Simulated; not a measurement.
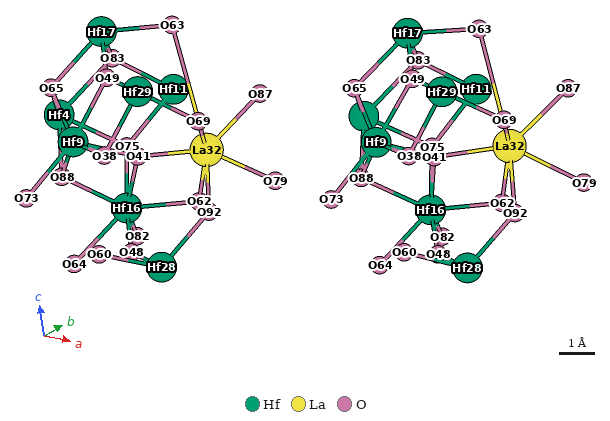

Two geometries of a defect cell of composition Hf31LaO63, drawn at one scale. One is the start of a relaxation, the other its converged end. A ball-and-stick model of the atoms within 4.2 Å of the atom that moves most (axes of the cell of the calculation (origin shifted)), seen from a free direction.

These are results of DFT, PBEsol, PAW, plane waves, not measurements. Set-up: plane-wave cutoff 420 eV; k-point mesh 1 × 1 × 1; mesh shifted by (0.25, 0.25, 0.25); collinear spin; atoms relaxed in a fixed cell; force threshold 0.03 eV/Å; at most 80 steps.

Which of the two is the end point?

The right one is the relaxed one. O41 moves most: 0.29 Å roughly along [−3 0 −1]. Largest moves by element: O 0.29 Å, Hf 0.14 Å, La 0.13 Å. The cell doesn't change. Some distances before and after: La32–O63 3.715 → 3.466 Å, La32–O62 2.121 → 2.344 Å, La32–O79 2.187 → 2.406 Å, La32–O41 1.986 → 2.200 Å. Among the angles between lasting bonds that change: Hf9–O41–La32 146.7° → 136.5°, Hf9–O41–Hf16 107.6° → 117.4°, O41–La32–O69 89.0° → 95.7°. After 5 geometry steps the energy has fallen by 3.494 eV per cell of the calculation. Largest force component: 5.6 eV/Å at the start, 0.025 eV/Å at the end. Cost: 9.3 s on 1 × NVIDIA GB200 with 8 threads of Arm Neoverse-V2, peak memory 2.3 GiB.
